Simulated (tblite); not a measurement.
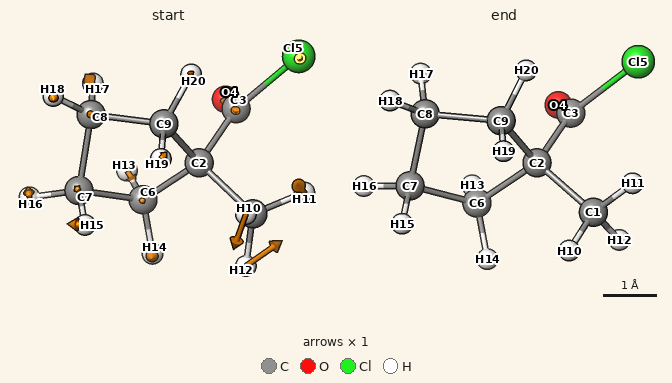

The structure of C₇H₁₁ClO before (left) and after (right) a relaxation, at one scale. The orange arrows give the displacements, at their true length.

The picture is a ball-and-stick view, seen at a tilt.

Computed with GFN2-xTB geometry optimisation, gas phase in tblite. 

What changed between the two?

H12 moves most after the best rigid fit: 0.94 Å. Largest moves by element: H 0.94 Å, Cl 0.32 Å, C 0.19 Å, O 0.18 Å. Among the contacts that change: C2–C6 1.497 → 1.548 Å, C6–H13 1.139 → 1.090 Å, C3–O4 1.226 → 1.184 Å, C2–C3 1.484 → 1.507 Å. Among the angles between lasting bonds that change: C7–C6–H13 103.3° → 110.2°, H15–C7–H16 114.7° → 108.3°, H17–C8–H18 114.9° → 108.7°. Groups turn about C1–C2 by about 55°. Over 73 geometry steps the energy falls by 78.6 kJ/mol.
